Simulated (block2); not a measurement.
**DMRG/STO-3G (start occupation bias 0.3) run of HOI (hypoiodous acid)**

Aim: a single-point energy of HOI (hypoiodous acid). 

Program for the calculation: block2 0.5.4.

2 further runs of the same task are left out: 1 that didn't finish, 1 set aside as unsound or not needed.

### 1 Starting point

HOI has 3 atoms, charge 0, and is taken as a singlet. As SMILES, `OI`. The shape is that of a GFN2-xTB optimisation.

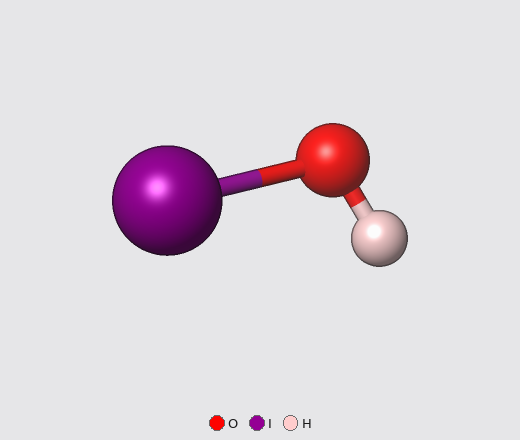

Viewed from a chosen angle; oxygen red, iodine purple, hydrogen pink.

### 2 The energy at DMRG/STO-3G (start occupation bias 0.3)

The input, job.py:

```python
import numpy as np
from pyscf import gto, mcscf, mp, scf
from pyblock2._pyscf.ao2mo import integrals as itg
from pyblock2.driver.core import DMRGDriver, SymmetryTypes

mol = gto.M(atom="""
O     -0.369370    -0.455690    -0.248440
I      1.250560     0.124650     0.698370
H     -0.881190     0.331040    -0.449930
""", basis="sto-3g", charge=0, verbose=3, max_memory=2000)
print("nao: %d" % (mol.nao))
mf = scf.RHF(mol)
mf.conv_tol = 1e-10
mf.max_cycle = 200
mf.kernel()
if not mf.converged:
    mf = mf.newton().run(mf.mo_coeff, mf.mo_occ)
print("reference energy: %.10f" % (mf.e_tot))
occ_no, mo = mcscf.addons.make_natural_orbitals(mp.MP2(mf, frozen=19).run())
mf.mo_coeff = mo
ncas, n_elec, spin, ecore, h1e, g2e, orb_sym = itg.get_rhf_integrals(mf, ncore=19, ncas=14, pg_symm=False, g2e_symm=1)
dmrg = DMRGDriver(scratch="./tmp", symm_type=SymmetryTypes.SU2, stack_mem=1500 << 20, n_threads=1)
idx = dmrg.orbital_reordering(h1e, g2e, method="gaopt")
print("orbital order:", idx.tolist())
h1e = h1e[np.ix_(idx, idx)]
g2e = g2e[np.ix_(idx, idx, idx, idx)]
orb_sym = np.array(orb_sym)[idx]
dmrg.initialize_system(n_sites=ncas, n_elec=n_elec, spin=spin, orb_sym=orb_sym)
mpo = dmrg.get_qc_mpo(h1e=h1e, g2e=g2e, ecore=ecore, iprint=0)
occs = np.array([1.7] * 12 + [0.3] * 2)[idx]
psi = dmrg.get_random_mps(tag="GS", bond_dim=25, nroots=1, occs=occs)
bond_dims = [25] * 2 + [50] * 3 + [100] * 3
noises = [0.0001] * 2 + [0.0001] * 3 + [1e-05] * 3 + [0]
thrds = [1e-05] * 8
e = dmrg.dmrg(mpo, psi, n_sweeps=14, tol=1e-06, bond_dims=bond_dims, noises=noises, thrds=thrds, iprint=1)
ms, dws, es = dmrg.get_dmrg_results()
print("max discarded weight: %.3e" % (dws[-1]))
print(f"final energy: {e:.10f}")
dm1 = dmrg.get_1pdm(psi)
print("natural occupations:", np.round(np.linalg.eigvalsh(dm1)[::-1], 5).tolist())
c_act = mf.mo_coeff[:, 19:33][:, idx]
dm_ao = c_act @ dm1 @ c_act.T + 2 * mf.mo_coeff[:, :19] @ mf.mo_coeff[:, :19].T
print("dipole / D:", np.round(scf.hf.dip_moment(mol, dm_ao, verbose=0), 4).tolist())
print(f"largest bipartite entropy: {max(dmrg.get_bipartite_entanglement(psi)):.4f}")
ci = mcscf.CASCI(mf, 14, (12, 12))
ci.fix_spin_(ss=0)
ci.fcisolver.conv_tol = 1e-10
ci.fcisolver.max_cycle = 200
ci.kernel()
print("E(FCI): %.10f" % (ci.e_tot))
```

On the command line:

```bash
python job.py
```

Log:

```text
nao: 33
converged SCF energy = -6925.05657571768
reference energy: -6925.0565757177
E(RMP2) = -6925.10462534324  E_corr = -0.0480496255585086
E(SCS-RMP2) = -6925.11069466114  E_corr = -0.0541189434599178
orbital order: [13, 10, 8, 9, 5, 11, 12, 7, 6, 1, 4, 2, 3, 0]

Sweep =    0 | Direction =  forward | Bond dimension =   25 | Noise =  1.00e-04 | Dav threshold =  1.00e-05
Time elapsed =      0.239 | E =   -6925.1194862643 | DW = 2.93466e-08

Sweep =    1 | Direction = backward | Bond dimension =   25 | Noise =  1.00e-04 | Dav threshold =  1.00e-05
Time elapsed =      0.537 | E =   -6925.1217325380 | DE = -2.25e-03 | DW = 1.33481e-07

Sweep =    2 | Direction =  forward | Bond dimension =   50 | Noise =  1.00e-04 | Dav threshold =  1.00e-05
Time elapsed =      0.988 | E =   -6925.1217784511 | DE = -4.59e-05 | DW = 2.05328e-10

Sweep =    3 | Direction = backward | Bond dimension =   50 | Noise =  1.00e-04 | Dav threshold =  1.00e-05
Time elapsed =      1.562 | E =   -6925.1217784511 | DE = 6.62e-11 | DW = 1.53274e-09

Sweep =    4 | Direction =  forward | Bond dimension =   50 | Noise =  1.00e-04 | Dav threshold =  1.00e-05
Time elapsed =      2.144 | E =   -6925.1217784508 | DE = 2.22e-10 | DW = 1.52512e-10

Sweep =    5 | Direction = backward | Bond dimension =  100 | Noise =  1.00e-05 | Dav threshold =  1.00e-05
Time elapsed =      2.996 | E =   -6925.1217784508 | DE = 3.30e-11 | DW = 1.67486e-15

Sweep =    6 | Direction =  forward | Bond dimension =  100 | Noise =  1.00e-05 | Dav threshold =  1.00e-05
Time elapsed =      4.172 | E =   -6925.1217784508 | DE = -4.55e-13 | DW = 1.67594e-16

Sweep =    7 | Direction = backward | Bond dimension =  100 | Noise =  1.00e-05 | Dav threshold =  1.00e-05
Time elapsed =      5.329 | E =   -6925.1217784508 | DE = 2.27e-13 | DW = 1.69135e-15

Sweep =    8 | Direction =  forward | Bond dimension =  100 | Noise =  0.00e+00 | Dav threshold =  1.00e-07
Time elapsed =      6.278 | E =   -6925.1217826654 | DE = -4.21e-06 | DW = 1.09379e-20

Sweep =    9 | Direction = backward | Bond dimension =  100 | Noise =  0.00e+00 | Dav threshold =  1.00e-07
Time elapsed =      6.986 | E =   -6925.1217826654 | DE = -8.24e-13 | DW = 5.86063e-20

max discarded weight: 5.861e-20
final energy: -6925.1217826654
natural occupations: [2.0, 2.0, 2.0, 2.0, 2.0, 1.99945, 1.99925, 1.99895, 1.99732, 1.99674, 1.97329, 1.93272, 0.07382, 0.02846]
dipole / D: [-0.8274, 1.1177, -0.3412]
largest bipartite entropy: 0.1869
CASCI E = -6925.12178266991  E(CI) = -160.974727102478  S^2 = 0.0000000
E(FCI): -6925.1217826699
```

Wall time 12 s (1 thread of Arm Neoverse V2, shared host); peak memory 0.3 GiB.

### 3 Outcome

At DMRG/STO-3G (start occupation bias 0.3), 19 core orbitals frozen:

| quantity | value |
| --- | --- |
| total energy | -6925.12178 Eh |
| dipole moment (of the density that the program reports) | 1.43 D |

**Reading.** Relativity is left out although the molecule holds a heavy atom.
